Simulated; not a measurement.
## Ga$_{32}$AuAs$_{32}$: nudged elastic band (part 1 of 4)

- system: Ga$_{32}$AuAs$_{32}$ (defect cell, 65 atoms in the cell)
- method: DFT, PBEsol, PAW, plane waves

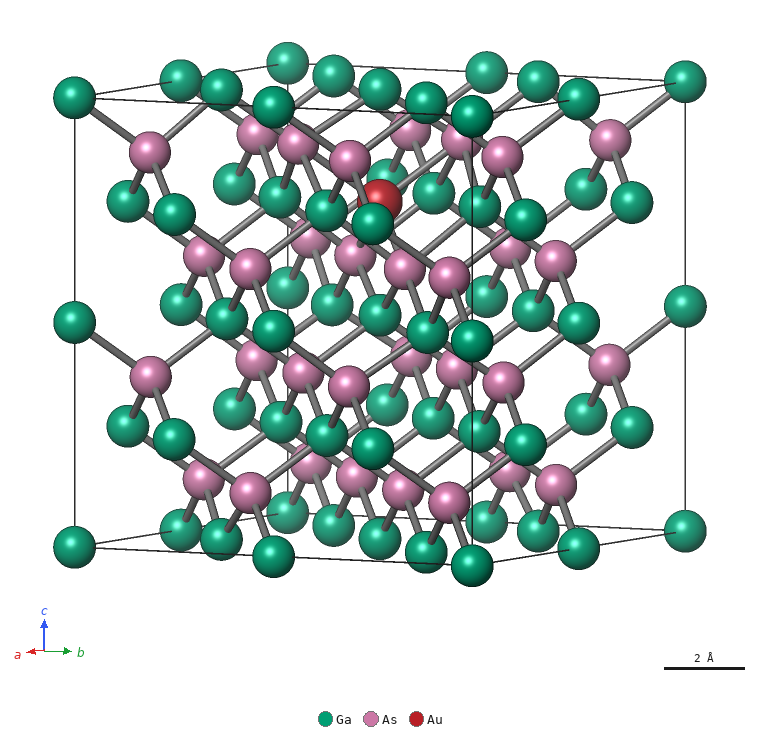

**Figure 1.** The structure as given in the input (ball-and-stick view of the cell of the calculation, seen at an oblique angle). An atom can appear more than once, as a periodic image.

Input:
```yaml
crystal:
  lattice:
    - [11.320000, 0.000000, 0.000000]
    - [0.000000, 11.320000, 0.000000]
    - [0.000000, 0.000000, 11.320000]
  atoms:
    - { symbol: Ga, position: [0.999629, 0.999642, 0.999580] }
    - { symbol: Ga, position: [0.999525, 0.999727, 0.499761] }
    - { symbol: Ga, position: [0.999573, 0.500188, 0.999334] }
    - { symbol: Ga, position: [0.999890, 0.500342, 0.501072] }
    - { symbol: Ga, position: [0.500106, 0.999623, 0.999330] }
    - { symbol: Ga, position: [0.500280, 0.999977, 0.501057] }
    - { symbol: Ga, position: [0.499982, 0.499871, 0.000689], spin: 0.091 }
    - { symbol: Ga, position: [0.500048, 0.500191, 0.498096], spin: 0.091 }
    - { symbol: Ga, position: [0.249064, 0.249139, 0.000630] }
    - { symbol: Ga, position: [0.240280, 0.240420, 0.490322] }
    - { symbol: Ga, position: [0.239670, 0.758375, 0.008347] }
    - { symbol: Ga, position: [0.249045, 0.750904, 0.498974] }
    - { symbol: Ga, position: [0.758383, 0.239607, 0.008449] }
    - { symbol: Ga, position: [0.750686, 0.249252, 0.498925] }
    - { symbol: Ga, position: [0.750384, 0.750524, 0.000282] }
    - { symbol: Ga, position: [0.757943, 0.757964, 0.490127] }
    - { symbol: Ga, position: [0.249713, 0.999831, 0.249639] }
    - { symbol: Ga, position: [0.251161, 0.000098, 0.750212] }
    - { symbol: Ga, position: [0.251128, 0.500421, 0.249783] }
    - { symbol: Ga, position: [0.248027, 0.500394, 0.750062], spin: 0.091 }
    - { symbol: Ga, position: [0.749530, 0.999568, 0.249688] }
    - { symbol: Ga, position: [0.749383, 0.999772, 0.750023] }
    - { symbol: Ga, position: [0.749338, 0.500280, 0.249516] }
    - { symbol: Ga, position: [0.750731, 0.499906, 0.749919], spin: 0.091 }
    - { symbol: Ga, position: [0.999695, 0.249852, 0.249678] }
    - { symbol: Ga, position: [0.999895, 0.251206, 0.750281] }
    - { symbol: Ga, position: [0.999475, 0.749667, 0.249713] }
    - { symbol: Ga, position: [0.999661, 0.749525, 0.750148] }
    - { symbol: Ga, position: [0.500249, 0.251188, 0.249863] }
    - { symbol: Ga, position: [0.500450, 0.248287, 0.750265], spin: 0.091 }
    - { symbol: Ga, position: [0.500128, 0.749449, 0.249585] }
    - { symbol: Ga, position: [0.499758, 0.750871, 0.749903], spin: 0.091 }
    - { symbol: As, position: [0.124347, 0.124512, 0.125242] }
    - { symbol: As, position: [0.123319, 0.123457, 0.626496] }
    - { symbol: As, position: [0.123105, 0.624104, 0.127184] }
    - { symbol: As, position: [0.124953, 0.626208, 0.624523] }
    - { symbol: As, position: [0.623948, 0.123201, 0.127189] }
    - { symbol: As, position: [0.626040, 0.125143, 0.624525] }
    - { symbol: As, position: [0.625386, 0.625534, 0.124624] }
    - { symbol: As, position: [0.634071, 0.634278, 0.616746], spin: 0.091 }
    - { symbol: As, position: [0.374458, 0.374528, 0.124301] }
    - { symbol: As, position: [0.365872, 0.366016, 0.615743], spin: 0.091 }
    - { symbol: As, position: [0.376015, 0.876369, 0.126290] }
    - { symbol: As, position: [0.374415, 0.874553, 0.624355] }
    - { symbol: As, position: [0.876297, 0.376119, 0.126271] }
    - { symbol: As, position: [0.874388, 0.374546, 0.624407] }
    - { symbol: As, position: [0.875093, 0.875192, 0.125100] }
    - { symbol: As, position: [0.876174, 0.876245, 0.626019] }
    - { symbol: As, position: [0.376502, 0.123536, 0.373389] }
    - { symbol: As, position: [0.374758, 0.125162, 0.875934] }
    - { symbol: As, position: [0.374657, 0.626094, 0.374955] }
    - { symbol: As, position: [0.366342, 0.634882, 0.884574], spin: 0.091 }
    - { symbol: As, position: [0.875290, 0.124479, 0.374327] }
    - { symbol: As, position: [0.877168, 0.123295, 0.873975] }
    - { symbol: As, position: [0.876997, 0.624055, 0.373368] }
    - { symbol: As, position: [0.874685, 0.625502, 0.875325] }
    - { symbol: As, position: [0.123498, 0.376684, 0.373366] }
    - { symbol: As, position: [0.124996, 0.374785, 0.875951] }
    - { symbol: As, position: [0.124307, 0.875483, 0.374309] }
    - { symbol: As, position: [0.123336, 0.877289, 0.873971] }
    - { symbol: As, position: [0.625973, 0.374791, 0.374874] }
    - { symbol: As, position: [0.634980, 0.366460, 0.884713], spin: 0.091 }
    - { symbol: As, position: [0.624003, 0.877063, 0.373385] }
    - { symbol: As, position: [0.625389, 0.874862, 0.875278] }
    - { symbol: Au, position: [0.498844, 0.498927, 0.750332], spin: 0.091 }
  symmetry: { detect: false }
kpoints:
  mp_grid: { grid: [1, 1, 1], shift: [0.25, 0.25, 0.25] }
hamiltonian:
  xc: pbesol
magnetization:
  spin_polarized: true
scf:
  occupations: { method: fermi_dirac, width: 0.01 }
neb:
  images: 5
  f_tol: 0.06
  max_iterations: 90
  relax_end_points: true
  final_atoms:
    - { symbol: Ga, position: [0.999629, 0.999642, 0.999580] }
    - { symbol: Ga, position: [0.999525, 0.999727, 0.499761] }
    - { symbol: Ga, position: [0.999573, 0.500188, 0.999334] }
    - { symbol: Ga, position: [0.999890, 0.500342, 0.501072] }
    - { symbol: Ga, position: [0.500106, 0.999623, 0.999330] }
    - { symbol: Ga, position: [0.500280, 0.999977, 0.501057] }
    - { symbol: Ga, position: [0.499982, 0.499871, 0.000689], spin: 0.091 }
    - { symbol: Ga, position: [0.500048, 0.500191, 0.498096], spin: 0.091 }
    - { symbol: Ga, position: [0.249064, 0.249139, 0.000630] }
    - { symbol: Ga, position: [0.240280, 0.240420, 0.490322] }
    - { symbol: Ga, position: [0.239670, 0.758375, 0.008347] }
    - { symbol: Ga, position: [0.249045, 0.750904, 0.498974] }
    - { symbol: Ga, position: [0.758383, 0.239607, 0.008449] }
    - { symbol: Ga, position: [0.750686, 0.249252, 0.498925] }
    - { symbol: Ga, position: [0.750384, 0.750524, 0.000282] }
    - { symbol: Ga, position: [0.757943, 0.757964, 0.490127] }
    - { symbol: Ga, position: [0.249713, 0.999831, 0.249639] }
    - { symbol: Ga, position: [0.251161, 0.000098, 0.750212] }
    - { symbol: Ga, position: [0.251128, 0.500421, 0.249783] }
    - { symbol: Ga, position: [0.248027, 0.500394, 0.750062], spin: 0.091 }
    - { symbol: Ga, position: [0.749530, 0.999568, 0.249688] }
    - { symbol: Ga, position: [0.749383, 0.999772, 0.750023] }
    - { symbol: Ga, position: [0.749338, 0.500280, 0.249516] }
    - { symbol: Ga, position: [0.750731, 0.499906, 0.749919], spin: 0.091 }
    - { symbol: Ga, position: [0.999695, 0.249852, 0.249678] }
    - { symbol: Ga, position: [0.999895, 0.251206, 0.750281] }
    - { symbol: Ga, position: [0.999475, 0.749667, 0.249713] }
    - { symbol: Ga, position: [0.999661, 0.749525, 0.750148] }
    - { symbol: Ga, position: [0.500249, 0.251188, 0.249863] }
    - { symbol: Ga, position: [0.500450, 0.248287, 0.750265], spin: 0.091 }
    - { symbol: Ga, position: [0.500128, 0.749449, 0.249585] }
    - { symbol: Ga, position: [0.499758, 0.750871, 0.749903], spin: 0.091 }
    - { symbol: As, position: [0.124347, 0.124512, 0.125242] }
    - { symbol: As, position: [0.123319, 0.123457, 0.626496] }
    - { symbol: As, position: [0.123105, 0.624104, 0.127184] }
    - { symbol: As, position: [0.124953, 0.626208, 0.624523] }
    - { symbol: As, position: [0.623948, 0.123201, 0.127189] }
    - { symbol: As, position: [0.626040, 0.125143, 0.624525] }
    - { symbol: As, position: [0.625386, 0.625534, 0.124624] }
    - { symbol: As, position: [0.634071, 0.634278, 0.616746], spin: 0.091 }
    - { symbol: As, position: [0.374458, 0.374528, 0.124301] }
    - { symbol: As, position: [0.365872, 0.366016, 0.615743], spin: 0.091 }
    - { symbol: As, position: [0.376015, 0.876369, 0.126290] }
    - { symbol: As, position: [0.374415, 0.874553, 0.624355] }
    - { symbol: As, position: [0.876297, 0.376119, 0.126271] }
    - { symbol: As, position: [0.874388, 0.374546, 0.624407] }
    - { symbol: As, position: [0.875093, 0.875192, 0.125100] }
    - { symbol: As, position: [0.876174, 0.876245, 0.626019] }
    - { symbol: As, position: [0.376502, 0.123536, 0.373389] }
    - { symbol: As, position: [0.374758, 0.125162, 0.875934] }
    - { symbol: As, position: [0.374657, 0.626094, 0.374955] }
    - { symbol: As, position: [0.366342, 0.634882, 0.884574], spin: 0.091 }
    - { symbol: As, position: [0.875290, 0.124479, 0.374327] }
    - { symbol: As, position: [0.877168, 0.123295, 0.873975] }
    - { symbol: As, position: [0.876997, 0.624055, 0.373368] }
    - { symbol: As, position: [0.874685, 0.625502, 0.875325] }
    - { symbol: As, position: [0.123498, 0.376684, 0.373366] }
    - { symbol: As, position: [0.124996, 0.374785, 0.875951] }
    - { symbol: As, position: [0.124307, 0.875483, 0.374309] }
    - { symbol: As, position: [0.123336, 0.877289, 0.873971] }
    - { symbol: As, position: [0.625973, 0.374791, 0.374874] }
    - { symbol: As, position: [0.634980, 0.366460, 0.884713], spin: 0.091 }
    - { symbol: As, position: [0.624003, 0.877063, 0.373385] }
    - { symbol: As, position: [0.625389, 0.874862, 0.875278] }
    - { symbol: Au, position: [0.373844, 0.373927, 0.875332], spin: 0.091 }
```

Hardware: 1 × NVIDIA H100 80GB HBM3, 5 threads of AMD EPYC, 65 GiB of memory available, shared host.

Launch command:
```bash
dft run in.yaml --threads 5 --pin off --max-ram 61750MiB --runs-dir r --events-out ev --progress --plain --backend cuda --devices 0, --max-vram 37GiB
```

What the program printed:
```
Pseudopotentials: kind: paw
Functional definition: PBEsol
  exchange = pbesol_x
  correlation = pbesol_c
parallel-image band execution: 3 concurrent image workers
NEB image 0
Crystal: 65 atoms, lattice volume = 1450.572 Å³
Basis set: ecut = 420 eV, 28353 PW (Γ), exchange–correlation on 160×160×160 points (8 copies of the dense FFT grid, shifted against one another)
Bands: 550, of which v1, the nominal top of the filled ones, is band 458 counted from 1 (457 counted from 0)
Symmetry: 1 space group operations
k-points: 1
Non-local potential: Ga, projectors of the file, l = 0: 2, l = 1: 2, l = 2: 3, l = 3: 1
Non-local potential: As, projectors of the file, l = 0: 2, l = 1: 2, l = 2: 3, l = 3: 1
Non-local potential: Au, projectors of the file, l = 0: 3, l = 1: 2, l = 2: 2, l = 3: 1
PAW form: soft (Blöchl's): semilocal exchange-correlation on the pseudo side does not see the compensation charge
PAW frozen core: Ga, regenerated for the run's functional, and the local potential with it (the file was generated under x = pbe(κ = 0.804, μ = 0.2195149727645171), c = pbe(β = 0.06672455060314922))
PAW frozen core: As, regenerated for the run's functional, and the local potential with it (the file was generated under x = pbe(κ = 0.804, μ = 0.2195149727645171), c = pbe(β = 0.06672455060314922))
PAW frozen core: Au, regenerated for the run's functional, and the local potential with it (the file was generated under x = pbe(κ = 0.804, μ = 0.2195149727645171), c = pbe(β = 0.06672455060314922))
PAW one-centre angular grid: Ga, 590 points (default); XC on 64 Gauss nodes
PAW one-centre angular grid: As, 590 points (default); XC on 64 Gauss nodes
PAW one-centre angular grid: Au, 590 points (default); XC on 64 Gauss nodes
Initial density: superposition of atomic densities (chi_scale 0.1, normalization cell, long waves kept (reshape's long-wave potential 0.35 eV rms))
Starting moments: Σ|m| = 1.001 μB on 11 of 65 sites
Initial wavefunctions: pseudopotential atomic-orbital guess
Functional: x = pbesol(κ = 0.804, μ = 0.12345679012345678), c = pbesol(β = 0.046)
SCF iter   1: F=—  HF=-286851.000998 eV  |F-HF|=—  |Δ(HF+E_count)|=         —  Δρ=5.37e-2 (↑5.37e-2 ↓5.31e-2)  dr2=6.27e2  dr2_m=1.42e-1  M=0.277 μB ∫|m|=0.290 μB  β_m=0.30  ethr=3.10e-3  ⟨swp⟩=6.0  Hψ=3666  notcnv=0
preconditioner: auto → Resta (q_TF=auto, 2.527 Å⁻¹)  ε∞=3.9  [insulator: Δε(μ)=0.234 eV  Ē_g=13.960 eV  σ=0.010 eV  W_gap=0.57  n_scr=388 (ndim 8)  ℏωp=23.6 eV  f_vac=0.001  D(μ)=70.04/eV (n_scr^D=618)  ε∞_Penn≈3.9]
spin=Collinear: Resta preconditioning applied to the charge; magnetization (m = ρ↑ − ρ↓) channel mixes plain (no charge-response kernel on spin).
SCF iter   2: F=—  HF=-286836.486921 eV  |F-HF|=—  |Δ(HF+E_count)|=    1.45e1  Δρ=2.18e-2 (↑2.11e-2 ↓2.18e-2)  dr2=6.05e1  dr2_m=7.19e-2  M=0.332 μB ∫|m|=0.349 μB  β_m=0.30  ethr=3.10e-3  ⟨swp⟩=6.0  Hψ=2662  notcnv=0  defer=162
preconditioner: auto → Kerker (q_TF=auto, 2.527 Å⁻¹)  [metal: Δε(μ)=0.014 eV  Ē_g=14.240 eV  σ=0.010 eV  W_gap=0.33  n_scr=388 (ndim 8)  ℏωp=23.6 eV  f_vac=0.004  D(μ)=44.48/eV (n_scr^D=340)]
spin=Collinear: Kerker preconditioning applied to the charge; magnetization (m = ρ↑ − ρ↓) channel mixes plain (no charge-response kernel on spin).
SCF iter   3: F=—  HF=-286828.987640 eV  |F-HF|=—  |Δ(HF+E_count)|=    7.50e0  Δρ=1.51e-2 (↑1.47e-2 ↓1.51e-2)  dr2=2.54e1  dr2_m=3.63e-2  M=0.437 μB ∫|m|=0.453 μB  β_m=0.30  ethr=3.10e-3  ⟨swp⟩=3.0  Hψ=2202  notcnv=0  defer=174
SCF iter   4: F=—  HF=-286828.937487 eV  |F-HF|=—  |Δ(HF+E_count)|=   5.02e-2  Δρ=1.73e-2 (↑1.73e-2 ↓1.68e-2)  dr2=4.34e1  dr2_m=1.91e-2  M=0.207 μB ∫|m|=0.234 μB  β_m=0.30  ethr=2.78e-3  ⟨swp⟩=4.0  Hψ=2224  notcnv=0  defer=174
SCF iter   5: F=—  HF=-286823.776958 eV  |F-HF|=—  |Δ(HF+E_count)|=    5.16e0  Δρ=2.55e-3 (↑2.55e-3 ↓2.51e-3)  dr2=4.58e-1  dr2_m=9.39e-3  M=0.383 μB ∫|m|=0.408 μB  β_m=0.30  ethr=2.78e-3  ⟨swp⟩=3.0  Hψ=2194  notcnv=0  defer=174
SCF iter   6: F=—  HF=-286823.809872 eV  |F-HF|=—  |Δ(HF+E_count)|=   3.29e-2  Δρ=2.13e-3 (↑2.08e-3 ↓2.13e-3)  dr2=5.75e-1  dr2_m=5.01e-3  M=0.482 μB ∫|m|=0.513 μB  β_m=0.30  ethr=5.01e-5  ⟨swp⟩=3.0  Hψ=2202  notcnv=0  defer=174
SCF iter   7: F=—  HF=-286823.834378 eV  |F-HF|=—  |Δ(HF+E_count)|=   2.45e-2  Δρ=1.79e-3 (↑1.77e-3 ↓1.79e-3)  dr2=4.21e-1  dr2_m=2.95e-3  M=0.577 μB ∫|m|=0.615 μB  β_m=0.30  ethr=5.01e-5  ⟨swp⟩=2.0  Hψ=1852  notcnv=0  defer=174
SCF iter   8: F=—  HF=-286823.775383 eV  |F-HF|=—  |Δ(HF+E_count)|=   5.90e-2  Δρ=5.93e-4 (↑5.93e-4 ↓5.61e-4)  dr2=1.61e-2  dr2_m=1.71e-3  M=0.638 μB ∫|m|=0.687 μB  β_m=0.30  ethr=4.61e-5  ⟨swp⟩=4.0  Hψ=1868  notcnv=0  defer=174
Mixer restart at iter 8: flushing history
spin-set hold released at iteration 8 (site moments contracting): the magnetisation degrees of freedom join the quasi-Newton model from the next iteration; the mixer history was flushed
SCF iter   9: F=—  HF=-286823.771604 eV  |F-HF|=—  |Δ(HF+E_count)|=   3.78e-3  Δρ=4.54e-4 (↑4.54e-4 ↓4.32e-4)  dr2=1.06e-2  dr2_m=1.17e-3  M=0.708 μB ∫|m|=0.766 μB  β_m=0.65  ethr=1.76e-6  ⟨swp⟩=2.0  Hψ=1276  notcnv=0  defer=174
preconditioner: auto → Resta (q_TF=auto, 2.527 Å⁻¹)  ε∞=3.7  [insulator: Δε(μ)=0.035 eV  Ē_g=14.342 eV  σ=0.010 eV  W_gap=0.71  n_scr=388 (ndim 8)  ℏωp=23.6 eV  f_vac=0.068  D(μ)=24.92/eV (n_scr^D=146)  ε∞_Penn≈3.7]
spin=Collinear: Resta preconditioning applied to the charge; magnetization (m = ρ↑ − ρ↓) channel mixes plain (no charge-response kernel on spin).
SCF iter  10: F=—  HF=-286823.777504 eV  |F-HF|=—  |Δ(HF+E_count)|=   5.90e-3  Δρ=1.81e-4 (↑1.81e-4 ↓1.59e-4)  dr2=1.12e-3  dr2_m=2.37e-4  M=0.908 μB ∫|m|=1.004 μB  β_m=0.65  ethr=1.15e-6  ⟨swp⟩=3.0  Hψ=1855  notcnv=0  defer=174
SCF iter  11: F=—  HF=-286823.775767 eV  |F-HF|=—  |Δ(HF+E_count)|=   1.74e-3  Δρ=1.02e-4 (↑1.02e-4 ↓8.80e-5)  dr2=1.54e-4  dr2_m=9.74e-5  M=0.932 μB ∫|m|=1.037 μB  β_m=0.74  ethr=1.23e-7  ⟨swp⟩=2.0  Hψ=1842  notcnv=0  defer=174
SCF iter  12: F=—  HF=-286823.776062 eV  |F-HF|=—  |Δ(HF+E_count)|=   2.96e-4  Δρ=4.56e-5 (↑4.56e-5 ↓3.97e-5)  dr2=4.26e-5  dr2_m=1.93e-5  M=0.949 μB ∫|m|=1.064 μB  β_m=0.74  ethr=1.69e-8  ⟨swp⟩=2.5  Hψ=1843  notcnv=0  defer=174
SCF iter  13: F=—  HF=-286823.778610 eV  |F-HF|=—  |Δ(HF+E_count)|=   2.55e-3  Δρ=1.11e-5 (↑1.11e-5 ↓9.70e-6)  dr2=6.96e-6  dr2_m=6.35e-7  M=0.958 μB ∫|m|=1.079 μB  β_m=0.72  ethr=4.66e-9  ⟨swp⟩=3.0  Hψ=1844  notcnv=0  defer=174
SCF iter  14: F=—  HF=-286823.778612 eV  |F-HF|=—  |Δ(HF+E_count)|=   1.86e-6  Δρ=3.84e-6 (↑3.84e-6 ↓3.23e-6)  dr2=1.12e-6  dr2_m=2.22e-8  M=0.959 μB ∫|m|=1.082 μB  β_m=0.79  ethr=7.61e-10  ⟨swp⟩=2.0  Hψ=1678  notcnv=0  defer=174
SCF iter  15: F=—  HF=-286823.778612 eV  |F-HF|=—  |Δ(HF+E_count)|=   1.73e-7  Δρ=1.92e-6 (↑1.92e-6 ↓1.74e-6)  dr2=3.32e-7  dr2_m=4.62e-9  M=0.960 μB ∫|m|=1.082 μB  β_m=0.75  ethr=1.22e-10  ⟨swp⟩=2.0  Hψ=1842  notcnv=0  defer=174
SCF iter  16: F=-286823.778612 eV  HF=-286823.778612 eV  |F-HF|=1.54e-8  |Δ(HF+E_count)|=   2.95e-8  Δρ=7.22e-7 (↑7.22e-7 ↓5.91e-7)  dr2=4.05e-8  dr2_m=4.59e-10  M=0.959 μB ∫|m|=1.082 μB  ethr=1.09e-11  ⟨swp⟩=3.0  Hψ=2938  notcnv=0
SCF 1 converged in 16 iterations: F = -286823.778612 eV  dr2 = 4.05e-8
  greatest PAW one-centre occupation: 1.001 electrons in one spin orbital (limit 2), on the Au atom at site 64 (counted from 0), in its partial waves of l = 0
NSCF: frozen V_eff on 1 k-points
NEB image 6
```

Run time: the PBEsol path search behind this (65 atoms in its input) took 3.9 min (wall time) on one NVIDIA H100 GPU, with 5 threads of AMD EPYC 7R13. The machine was shared, and the program was a development build.
